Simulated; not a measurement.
# Al2C: a trial structure relaxed, part 3 of 3

Where does Al2C go from the start given, random cell without symmetry?

DFT PBE, scalar-relativistic, plane waves, PAW. Earlier steps stand in the parts before.

## Step 4: The relaxation

File input.yaml:

```yaml
crystal:
  lattice:
    - [-1.5728021394, 2.709845409, 4.8134342586]
    - [1.5728021394, -2.709845409, 4.8134342586]
    - [1.5728021394, 2.709845409, -4.8134342586]
  atoms:
    - { symbol: Al, position: [0.0968337836, 0.3645151881, 0.7323185955] }
    - { symbol: Al, position: [0.9031662164, 0.6354848119, 0.2676814045] }
    - { symbol: Al, position: [0.6321965926, 0.3645151881, 0.2676814045] }
    - { symbol: Al, position: [0.3678034074, 0.6354848119, 0.7323185955] }
    - { symbol: C, position: [0.78848319, 0.78848319, 0.0] }
    - { symbol: C, position: [0.21151681, 0.21151681, 0.0] }
basis:
  ecutwfc: 420
kpoints:
  mp_grid: { grid: [14, 14, 14] }
hamiltonian:
  xc: pbe
scf:
  occupations: { method: gaussian, width: 0.1 }
output:
  forces: true
  stress: true
  eigenvalues: true
  write_density: true
  write_potential: true
  elf: true
  volumetric_format: npy
relax:
  adjacent_minimum: "off"
  f_tol: 0.01
  max_steps: 80
  cell: { stress_tol: 0.05 }
```

The run is started by

```bash
> dft run input.yaml --threads 1 --pin off --max-ram 2560MiB --backend cpu --events-out ev --progress --plain --runs-dir out
```

Output:

```text
Warning: RAYON_NUM_THREADS=1 ignored (pool sized by the plan → 1); use --threads N
Engine: dft, x86_64-unknown-linux-gnu
Pseudopotentials: kind: paw
Pseudopotential: Al, paw, valence charge 3, recommended cutoff 420 eV (normal), Al.paw
Pseudopotential: C, paw, valence charge 4, recommended cutoff 420 eV (normal), C.paw
Functional definition: PBE
  parameter kappa = 0.804
  parameter beta = 0.06672455060314922
  exchange = pbe_x(kappa = kappa, mu = beta*pi^2/3)
  correlation = pbe_c(beta = beta)
Crystal: 6 atoms, lattice volume = 82.060 Å³
Basis set: ecut = 420 eV, 1605 PW (Γ), exchange–correlation on 80×80×80 points (8 copies of the dense FFT grid, shifted against one another)
Bands: 16, of which v1, the nominal top of the filled ones, is band 10 counted from 1 (9 counted from 0)
Symmetry: 8 space group operations
Space group: Immm (ITA 71), of the structure as read, at distance tolerance 4.3e-5 Å
k-points: 428 of 2744
Non-local potential: Al, projectors of the file, l = 0: 2, l = 1: 2, l = 2: 1
Non-local potential: C, projectors of the file, l = 0: 2, l = 1: 2, l = 2: 1
PAW form: soft (Blöchl's): semilocal exchange-correlation on the pseudo side does not see the compensation charge
PAW one-centre angular grid: Al, 110 points (default); XC on 64 Gauss nodes
PAW one-centre angular grid: C, 110 points (default); XC on 64 Gauss nodes
Initial density: superposition of atomic densities (neutral atoms: chi_scale 0, normalization atom), corrected by the library's trained network
Initial wavefunctions: pseudopotential atomic-orbital guess
Functional: x = pbe(κ = 0.804, μ = 0.2195149727645171), c = pbe(β = 0.06672455060314922)
SCF iter   1: F=—  HF=-2650.933406 eV  |F-HF|=—  |Δ(HF+E_count)|=         —  Δρ=3.27e-3  dr2=1.80e-2  ethr=1.77e-3  ⟨swp⟩=6.3  Hψ=43549  notcnv=0  defer=8
preconditioner: auto → Kerker (q_TF=auto, 2.156 Å⁻¹)  [metal: Δε(μ)=0.022 eV  Ē_g=9.176 eV  σ=0.100 eV  W_gap=0.12  n_scr=10 (ndim 8)  ℏωp=18.3 eV  f_vac=0.000  D(μ)=0.54/eV (n_scr^D=0)]
SCF iter   2: F=—  HF=-2650.931244 eV  |F-HF|=—  |Δ(HF+E_count)|=   2.16e-3  Δρ=1.95e-3  dr2=7.52e-3  ethr=8.99e-5  ⟨swp⟩=1.0  Hψ=10272  notcnv=0  defer=9
SCF iter   3: F=—  HF=-2650.929807 eV  |F-HF|=—  |Δ(HF+E_count)|=   1.44e-3  Δρ=4.06e-4  dr2=2.37e-4  ethr=3.76e-5  ⟨swp⟩=2.7  Hψ=9147  notcnv=0  defer=9
SCF iter   4: F=—  HF=-2650.929819 eV  |F-HF|=—  |Δ(HF+E_count)|=   1.27e-5  Δρ=1.47e-4  dr2=2.48e-5  ethr=1.19e-6  ⟨swp⟩=2.3  Hψ=9630  notcnv=0  defer=9
SCF iter   5: F=—  HF=-2650.929801 eV  |F-HF|=—  |Δ(HF+E_count)|=   1.84e-5  Δρ=3.96e-5  dr2=2.45e-6  ethr=1.24e-7  ⟨swp⟩=2.9  Hψ=10833  notcnv=0  defer=9
SCF iter   6: F=—  HF=-2650.929801 eV  |F-HF|=—  |Δ(HF+E_count)|=   2.35e-7  Δρ=1.46e-5  dr2=2.00e-7  ethr=1.22e-8  ⟨swp⟩=2.3  Hψ=9506  notcnv=0  defer=9
SCF iter   7: F=-2650.929801 eV  HF=-2650.929801 eV  |F-HF|=2.03e-9  |Δ(HF+E_count)|=   3.13e-8  Δρ=3.16e-6  dr2=1.18e-8  ethr=5.00e-10  ⟨swp⟩=12.0  Hψ=45028  notcnv=0
SCF 1 converged in 7 iterations: F = -2650.929801 eV  dr2 = 1.18e-8
relax step   1: F+E_penalty+E_count = -2650.92980110 eV  Δ(F+E_penalty+E_count) = +0.000e0 eV  max|allowed force component| = 1.346e-2 eV/Å  Δτ_max = 0.0000 Å  P = -0.168 GPa  Ω = 82.060 Å³  (7 SCF iters, dr2 threshold 1.00e-7 eV, accepted)
Crystal: 6 atoms, lattice volume = 81.928 Å³
Initial density: handed on by an earlier stage of this run
Initial wavefunctions: those handed on with the density
iter 1 solved again at ethr=1.82e-6 eV; its pass at ethr=3.10e-3 eV (dr2=3.65e-4 eV) is discarded
SCF iter   1: F=—  HF=-2650.930271 eV  |F-HF|=—  |Δ(HF+E_count)|=         —  Δρ=5.11e-4  dr2=3.86e-4  ethr=1.82e-6  ⟨swp⟩=2.4  Hψ=42366  notcnv=0
preconditioner: auto → Kerker (q_TF=auto, 2.157 Å⁻¹)  [metal: Δε(μ)=0.015 eV  Ē_g=9.169 eV  σ=0.100 eV  W_gap=0.08  n_scr=10 (ndim 8)  ℏωp=18.3 eV  f_vac=0.000  D(μ)=0.58/eV (n_scr^D=0)]
SCF iter   2: F=—  HF=-2650.930175 eV  |F-HF|=—  |Δ(HF+E_count)|=   9.63e-5  Δρ=2.42e-4  dr2=9.34e-5  ethr=1.82e-6  ⟨swp⟩=2.0  Hψ=9562  notcnv=0
SCF iter   3: F=—  HF=-2650.930151 eV  |F-HF|=—  |Δ(HF+E_count)|=   2.40e-5  Δρ=7.41e-5  dr2=1.26e-5  ethr=4.67e-7  ⟨swp⟩=2.0  Hψ=9667  notcnv=0
SCF iter   4: F=-2650.930147 eV  HF=-2650.930147 eV  |F-HF|=1.72e-7  |Δ(HF+E_count)|=   4.01e-6  Δρ=1.82e-5  dr2=4.42e-7  ethr=3.00e-9  ⟨swp⟩=8.1  Hψ=50618  notcnv=0
SCF 2 converged in 4 iterations: F = -2650.930147 eV  dr2 = 4.42e-7
relax step   2: F+E_penalty+E_count = -2650.93014654 eV  Δ(F+E_penalty+E_count) = -3.454e-4 eV  max|allowed force component| = 2.872e-2 eV/Å  Δτ_max = 0.0031 Å  P = -0.089 GPa  Ω = 81.928 Å³  energy of the carried Pulay correction = +1.312e-4 eV  (4 SCF iters, dr2 threshold 6.00e-7 eV, accepted)
Crystal: 6 atoms, lattice volume = 81.951 Å³
iter 1 solved again at ethr=1.29e-7 eV; its pass at ethr=3.10e-3 eV (dr2=2.58e-5 eV) is discarded
SCF iter   1: F=—  HF=-2650.930316 eV  |F-HF|=—  |Δ(HF+E_count)|=         —  Δρ=1.55e-4  dr2=2.64e-5  ethr=1.29e-7  ⟨swp⟩=2.2  Hψ=42299  notcnv=0
preconditioner: auto → Kerker (q_TF=auto, 2.157 Å⁻¹)  [metal: Δε(μ)=0.020 eV  Ē_g=9.167 eV  σ=0.100 eV  W_gap=0.11  n_scr=10 (ndim 8)  ℏωp=18.3 eV  f_vac=0.000  D(μ)=0.58/eV (n_scr^D=0)]
SCF iter   2: F=—  HF=-2650.930289 eV  |F-HF|=—  |Δ(HF+E_count)|=   2.72e-5  Δρ=8.71e-5  dr2=9.03e-6  ethr=1.29e-7  ⟨swp⟩=1.0  Hψ=6848  notcnv=0
SCF iter   3: F=—  HF=-2650.930287 eV  |F-HF|=—  |Δ(HF+E_count)|=   2.32e-6  Δρ=1.51e-5  dr2=4.83e-7  ethr=4.51e-8  ⟨swp⟩=2.5  Hψ=10600  notcnv=0
SCF iter   4: F=-2650.930287 eV  HF=-2650.930287 eV  |F-HF|=1.90e-8  |Δ(HF+E_count)|=   1.20e-7  Δρ=6.13e-6  dr2=4.50e-8  ethr=6.60e-10  ⟨swp⟩=8.9  Hψ=41536  notcnv=0
SCF 3 converged in 4 iterations: F = -2650.930287 eV  dr2 = 4.50e-8
relax step   3: F+E_penalty+E_count = -2650.93028662 eV  Δ(F+E_penalty+E_count) = -1.401e-4 eV  max|allowed force component| = 6.640e-3 eV/Å  Δτ_max = 0.0012 Å  P = -0.067 GPa  Ω = 81.951 Å³  energy of the carried Pulay correction = +1.084e-4 eV  (4 SCF iters, dr2 threshold 1.32e-7 eV, accepted)
Crystal: 6 atoms, lattice volume = 81.931 Å³
iter 1 solved again at ethr=2.01e-8 eV; its pass at ethr=3.10e-3 eV (dr2=4.01e-6 eV) is discarded
SCF iter   1: F=—  HF=-2650.930343 eV  |F-HF|=—  |Δ(HF+E_count)|=         —  Δρ=5.86e-5  dr2=4.25e-6  ethr=2.01e-8  ⟨swp⟩=1.0  Hψ=38909  notcnv=0
preconditioner: auto → Kerker (q_TF=auto, 2.157 Å⁻¹)  [metal: Δε(μ)=0.021 eV  Ē_g=9.170 eV  σ=0.100 eV  W_gap=0.12  n_scr=10 (ndim 8)  ℏωp=18.3 eV  f_vac=0.000  D(μ)=0.58/eV (n_scr^D=0)]
SCF iter   2: F=—  HF=-2650.930319 eV  |F-HF|=—  |Δ(HF+E_count)|=   2.42e-5  Δρ=1.70e-5  dr2=3.97e-7  ethr=2.01e-8  ⟨swp⟩=2.5  Hψ=11082  notcnv=0
SCF iter   3: F=—  HF=-2650.930319 eV  |F-HF|=—  |Δ(HF+E_count)|=   9.35e-8  Δρ=6.99e-6  dr2=5.42e-8  ethr=1.99e-9  ⟨swp⟩=2.2  Hψ=10288  notcnv=0
SCF iter   4: F=-2650.930319 eV  HF=-2650.930319 eV  |F-HF|=4.77e-11  |Δ(HF+E_count)|=   7.88e-9  Δρ=1.08e-6  dr2=1.47e-9  ethr=1.33e-10  ⟨swp⟩=7.0  Hψ=33027  notcnv=0
SCF 4 converged in 4 iterations: F = -2650.930319 eV  dr2 = 1.47e-9
relax step   4: F+E_penalty+E_count = -2650.93031888 eV  Δ(F+E_penalty+E_count) = -3.226e-5 eV  max|allowed force component| = 3.180e-3 eV/Å  Δτ_max = 0.0002 Å  P = -0.030 GPa  Ω = 81.931 Å³  energy of the carried Pulay correction = +1.287e-4 eV  (4 SCF iters, dr2 threshold 2.66e-8 eV, accepted)
Initial wavefunctions: pseudopotential atomic-orbital guess (no wavefunctions were taken with the density)
iter 1 solved again at ethr=7.75e-8 eV; its pass at ethr=3.10e-3 eV (dr2=1.55e-5 eV) is discarded
SCF iter   1: F=—  HF=-2650.930213 eV  |F-HF|=—  |Δ(HF+E_count)|=         —  Δρ=7.18e-6  dr2=7.88e-9  ethr=7.75e-8  ⟨swp⟩=3.0  Hψ=62233  notcnv=0
preconditioner: auto → Kerker (q_TF=auto, 2.157 Å⁻¹)  [metal: Δε(μ)=0.020 eV  Ē_g=9.170 eV  σ=0.100 eV  W_gap=0.11  n_scr=10 (ndim 8)  ℏωp=18.3 eV  f_vac=0.000  D(μ)=0.58/eV (n_scr^D=0)]
SCF iter   2: F=—  HF=-2650.930190 eV  |F-HF|=—  |Δ(HF+E_count)|=   2.31e-5  Δρ=3.81e-6  dr2=2.05e-9  ethr=3.94e-11  ⟨swp⟩=2.2  Hψ=11412  notcnv=0
SCF iter   3: F=—  HF=-2650.930190 eV  |F-HF|=—  |Δ(HF+E_count)|=   8.17e-9  Δρ=1.05e-6  dr2=3.04e-10  ethr=1.03e-11  ⟨swp⟩=2.9  Hψ=11736  notcnv=0
SCF iter   4: F=-2650.930190 eV  HF=-2650.930190 eV  |F-HF|=2.73e-12  |Δ(HF+E_count)|=  6.11e-10  Δρ=1.62e-7  dr2=3.62e-11  ethr=1.00e-12  ⟨swp⟩=7.2  Hψ=34214  notcnv=0
SCF 5 converged in 4 iterations: F = -2650.930190 eV  dr2 = 3.62e-11
relax step   5: F+E_penalty+E_count = -2650.93019029 eV  Δ(F+E_penalty+E_count) = +1.286e-4 eV  max|allowed force component| = 3.161e-3 eV/Å  Δτ_max = 0.0000 Å  P = -0.033 GPa  Ω = 81.931 Å³  stress off target by 5.33e-2 GPa  SCF on the basis re-selected at this cell (its energy is not comparable with the rows above)  (4 SCF iters)
basis re-selected at this cell: Δ(F+E_penalty+E_count) = +1.286e-4 eV, ΔP = -0.002 GPa vs the last step (what re-selecting the basis moved, of the pressure what is left beyond the Pulay correction that the steps carried, after the strain that the cell walked since its last selection, with what the two solves' SCF thresholds leave and, on support functions, any second-order correction that the steps lacked; it is no measure of the basis error at this ecutwfc). This SCF's stress stands 5.33e-2 GPa from its target on what of the cell is left free (relax.cell.stress_tol is 5.00e-2 GPa) and its largest allowed force component is 3.16e-3 eV/Å (relax.f_tol is 1.00e-2 eV/Å): not within both, so this SCF does not close the relaxation
Crystal: 6 atoms, lattice volume = 81.908 Å³
iter 1 solved again at ethr=2.44e-8 eV; its pass at ethr=3.10e-3 eV (dr2=4.88e-6 eV) is discarded
SCF iter   1: F=—  HF=-2650.930242 eV  |F-HF|=—  |Δ(HF+E_count)|=         —  Δρ=6.05e-5  dr2=5.20e-6  ethr=2.44e-8  ⟨swp⟩=1.0  Hψ=38901  notcnv=0
preconditioner: auto → Kerker (q_TF=auto, 2.157 Å⁻¹)  [metal: Δε(μ)=0.022 eV  Ē_g=9.172 eV  σ=0.100 eV  W_gap=0.12  n_scr=10 (ndim 8)  ℏωp=18.3 eV  f_vac=0.000  D(μ)=0.58/eV (n_scr^D=0)]
SCF iter   2: F=—  HF=-2650.930217 eV  |F-HF|=—  |Δ(HF+E_count)|=   2.46e-5  Δρ=1.87e-5  dr2=6.05e-7  ethr=2.44e-8  ⟨swp⟩=2.4  Hψ=11076  notcnv=0
SCF iter   3: F=—  HF=-2650.930217 eV  |F-HF|=—  |Δ(HF+E_count)|=   1.65e-7  Δρ=7.77e-6  dr2=8.55e-8  ethr=3.03e-9  ⟨swp⟩=2.2  Hψ=9969  notcnv=0
SCF iter   4: F=-2650.930217 eV  HF=-2650.930217 eV  |F-HF|=1.34e-9  |Δ(HF+E_count)|=   2.85e-8  Δρ=1.09e-6  dr2=2.51e-9  ethr=3.55e-11  ⟨swp⟩=5.5  Hψ=37015  notcnv=0
SCF 6 converged in 4 iterations: F = -2650.930217 eV  dr2 = 2.51e-9
relax step   6: F+E_penalty+E_count = -2650.93021689 eV  Δ(F+E_penalty+E_count) = -2.659e-5 eV  max|allowed force component| = 5.789e-4 eV/Å  Δτ_max = 0.0001 Å  P = +0.001 GPa  Ω = 81.908 Å³  energy of the carried Pulay correction = +2.210e-5 eV  (4 SCF iters, dr2 threshold 7.11e-9 eV, accepted)
iter 1 solved again at ethr=7.60e-8 eV; its pass at ethr=3.10e-3 eV (dr2=1.52e-5 eV) is discarded
SCF iter   1: F=—  HF=-2650.930220 eV  |F-HF|=—  |Δ(HF+E_count)|=         —  Δρ=1.94e-6  dr2=3.15e-9  ethr=7.60e-8  ⟨swp⟩=3.0  Hψ=62269  notcnv=0
eigensolver tolerance schedule: the retry pair's looser diagonalisation over-reported the residual by 4815.96 of it (diagonalisation noise at 0.13 of the residual, at the tolerance the schedule requests for it); recorded, not acted on — ethr = c·dr2/N_el stays at c = 1.0e-1
preconditioner: auto → Kerker (q_TF=auto, 2.157 Å⁻¹)  [metal: Δε(μ)=0.021 eV  Ē_g=9.172 eV  σ=0.100 eV  W_gap=0.12  n_scr=10 (ndim 8)  ℏωp=18.3 eV  f_vac=0.000  D(μ)=0.58/eV (n_scr^D=0)]
SCF iter   2: F=—  HF=-2650.930197 eV  |F-HF|=—  |Δ(HF+E_count)|=   2.32e-5  Δρ=1.07e-6  dr2=1.73e-9  ethr=1.58e-11  ⟨swp⟩=3.4  Hψ=15181  notcnv=0
SCF iter   3: F=—  HF=-2650.930197 eV  |F-HF|=—  |Δ(HF+E_count)|=  9.37e-11  Δρ=6.61e-7  dr2=8.41e-10  ethr=8.67e-12  ⟨swp⟩=1.0  Hψ=6848  notcnv=0
SCF iter   4: F=-2650.930197 eV  HF=-2650.930197 eV  |F-HF|=3.18e-12  |Δ(HF+E_count)|=  1.58e-10  Δρ=2.06e-7  dr2=2.89e-11  ethr=1.00e-12  ⟨swp⟩=5.4  Hψ=36550  notcnv=0
SCF 7 converged in 4 iterations: F = -2650.930197 eV  dr2 = 2.89e-11
relax step   7: F+E_penalty+E_count = -2650.93019664 eV  Δ(F+E_penalty+E_count) = +2.025e-5 eV  max|allowed force component| = 5.809e-4 eV/Å  Δτ_max = 0.0000 Å  P = +0.001 GPa  Ω = 81.908 Å³  stress off target by 6.34e-3 GPa  SCF on the basis re-selected at this cell (its energy is not comparable with the rows above)  (4 SCF iters)
basis re-selected at this cell: Δ(F+E_penalty+E_count) = +2.025e-5 eV, ΔP = -0.000 GPa vs the last step (what re-selecting the basis moved, of the pressure what is left beyond the Pulay correction that the steps carried, after the strain that the cell walked since its last selection, with what the two solves' SCF thresholds leave and, on support functions, any second-order correction that the steps lacked; it is no measure of the basis error at this ecutwfc). This SCF's stress stands 6.34e-3 GPa from its target on what of the cell is left free (relax.cell.stress_tol is 5.00e-2 GPa) and its largest allowed force component is 5.81e-4 eV/Å (relax.f_tol is 1.00e-2 eV/Å): within both
SCF converged after 4 iterations
Free energy (F): -2650.930197 eV
Harris-Foulkes:  -2650.930197 eV  (|F-HF|=3.18e-12)
Internal energy: -2650.927313 eV  (E = F + TS)
E sigma→0 (E₀):  -2650.928755 eV
Entropy (-TS):   -0.002884 eV (-0.481 meV/atom)
Fermi energy:    7.486870 eV
--- Per-component energies (eV) ---
  E_band       = 42.124581
  E_kinetic    = 273.354982
  E_local      = -308.065314  (includes V_loc(G=0)·N_el)
  E_nonlocal   = 93.927734
  E_hartree    = 123.709094
  E_xc         = -256.643158
  E_vxc        = -237.078918  (∫ρ·V_xc dr)
  E_paw        = -2067.627703  (= ΣΔE_a)
  E_vpaw       = -27.432098  (= ΣTr[D̂ρ^β])
  E_aug_tail   = 0.000007  (compensation charges beyond the density's cutoff)
  E_ewald      = -509.582957
  E_smearing   = -0.002884  (= −TS)
  E_closure    = 0.000000  (closes the sum)
  Σ components = -2650.930197   (vs F -2650.930197, Δ=0.00e0)
--- Forces (eV/Å), atoms counted from 1 ---
  atom   1  Al     0.00000000    -0.00058095     0.00057297
  atom   2  Al     0.00000000     0.00058095    -0.00057297
  atom   3  Al     0.00000000     0.00058095     0.00057297
  atom   4  Al     0.00000000    -0.00058095    -0.00057297
  atom   5  C      0.00000000     0.00000000     0.00035646
  atom   6  C      0.00000000     0.00000000    -0.00035646
  max |Σ_I F_I| component: 0.00e0 eV/Å
--- Stress (GPa, compression-positive) ---
       -0.001773       0.000000       0.000000
        0.000000      -0.001826       0.000000
        0.000000       0.000000       0.006341
  P = ⅓ Tr σ = 0.0009 GPa (0.009 kbar)
--- Band table (eV; the first three rows and the last of 428) ---
  k-point 0: bands = ["-6.2898", "-3.3994", "-0.0406", "1.9142", "2.0168", "3.2842", "3.8711", "5.5421", "6.9717", "7.2294", "10.2346", "10.4265", "12.5501", "12.9030", "13.9735", "14.2268"]
  k-point 1: bands = ["-6.2069", "-3.4278", "0.1062", "2.0034", "2.0560", "3.0481", "4.2630", "5.1382", "6.5542", "7.0892", "10.2734", "10.6016", "12.5432", "12.9760", "13.5189", "13.9581"]
  k-point 2: bands = ["-5.9605", "-3.4861", "0.5047", "2.1247", "2.2375", "2.8610", "4.3090", "4.8558", "5.5790", "6.8347", "9.7229", "11.1343", "12.3767", "12.5745", "13.4272", "14.1869"]
  k-point 427: bands = ["-6.0184", "-3.7017", "-0.4388", "-0.3812", "4.0096", "5.4384", "5.7467", "6.5166", "6.8855", "7.0813", "7.6260", "9.3868", "10.4797", "11.4026", "12.9886", "13.8567"]
--- Relaxed structure (5 steps of the walk, 5 accepted, 2 SCFs on fresh bases) ---
  F+E_penalty+E_count = -2650.93019664 eV   max|allowed force component| = 5.809e-4 eV/Å   (the final SCF, on the basis selected at the relaxed cell)
  cell:  # Å, volume = 81.9079 Å³
    - [-1.5689653399589727, 2.709350160129331, 4.817121112756608]
    - [1.5689653399589727, -2.709350160129331, 4.817121112756608]
    - [1.5689653399589727, 2.709350160129331, -4.817121112756608]
  atoms:
    - { symbol: Al, position: [0.09686196531891031, 0.3645106808130295, 0.7323512845058808] }
    - { symbol: Al, position: [0.9031380346810898, 0.6354893191869705, 0.2676487154941192] }
    - { symbol: Al, position: [0.6321593963071489, 0.36451068081302956, 0.2676487154941192] }
    - { symbol: Al, position: [0.3678406036928513, 0.6354893191869705, 0.7323512845058808] }
    - { symbol: C, position: [0.7883042613003105, 0.7883042613003105, 2.5173395346653593e-19] }
    - { symbol: C, position: [0.21169573869968958, 0.21169573869968958, 2.6602388066162855e-20] }
```

It took 9.4 min on 1 thread of Intel Xeon at 2.50GHz (Skylake/Cascade Lake), shared host; peak memory 0.8 GiB.

Step by step:

| step | energy from step 1 (eV/cell) | largest force component (eV/Å) | pressure (GPa) | volume (Å³) |
| --- | --- | --- | --- | --- |
| 1 | 0.0000 | 0.0135 | -0.17 | 82.06 |
| 2 | -0.0003 | 0.0287 | -0.09 | 81.93 |
| 3 | -0.0005 | 0.0066 | -0.07 | 81.95 |
| 4 | -0.0005 | 0.0032 | -0.03 | 81.93 |
| 5 | -0.0004 | 0.0032 | -0.03 | 81.93 |
| 6 | -0.0004 | 0.0006 | 0.00 | 81.91 |
| 7 | -0.0004 | 0.0006 | 0.00 | 81.91 |

Step 1 is the start. Steps 5, 7 each repeat the geometry before them on a plane-wave basis chosen anew, so the energy can jump there without any move.

Lengths and angles in the start's conventional setting:

|  | before | after | change |
| --- | --- | --- | --- |
| a (Å) | 3.146 | 3.138 | -0.2 % |
| b (Å) | 5.420 | 5.419 | 0.0 % |
| c (Å) | 9.627 | 9.634 | +0.1 % |
| volume (Å³/atom) | 13.68 | 13.65 | -0.2 % |
| shortest distance (Å) | 2.067 | 2.067 | 0.0 % |
| space group (0.01 Å) | Immm | Immm | same |

Forces and stress were held to the start's 8 operations: a distortion of lower symmetry was not tested.

Axes a, b and c in the maps are those of this run's conventional cell (a, b, c = 3.138, 5.419, 9.634 Å).

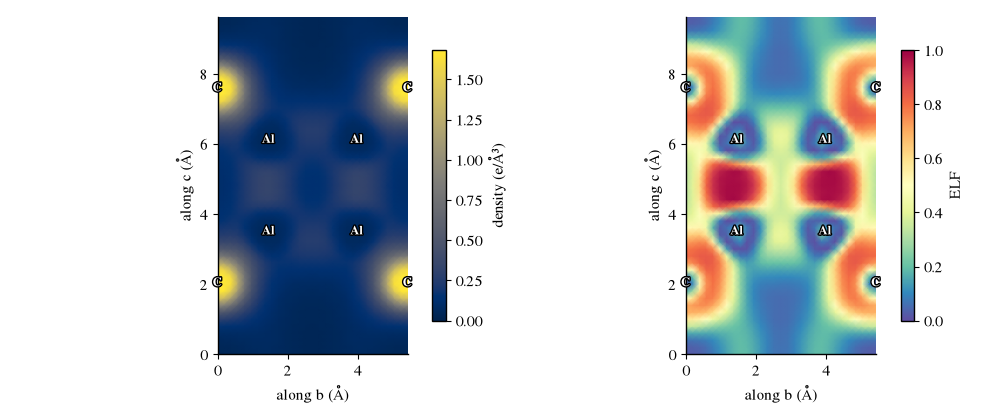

Density (left) and ELF (right) in a lattice plane of the grid's cell (edges 5.42 and 9.63 Å, at 0.000 of the third edge), which holds Al and C. Only atoms in the plane are labelled. Both are smooth fields of the valence electrons: close to the nuclei they are not physical.

Maxima of ELF outside the ion cores: 0.99 on the Al–Al line, 0.9 Å from Al; 0.85 on the C–Al line, 0.8 Å from C.

## Step 5: Results

This closing draws on all 3 parts. Changes of volume or cell count from the first structure of part 1.

Formation energies count from the elements, computed with the same settings in runs not shown here.

| quantity | value |
| --- | --- |
| cell (conventional) | a = 3.138 Å, b = 5.419 Å, c = 9.634 Å, α = 90.00°, β = 90.00°, γ = 90.00° |
| space group | Immm (No. 71) |
| volume | 13.65 Å³/atom |
| gap on the mesh | none (metal) |
| formation energy from the elements | +0.163 eV/atom |

The structure ended in another space group than at the start: P1 to Immm. The formation energy of +0.16 eV/atom is positive, so the elements lie lower than this structure; another structure of the compound can lie lower.
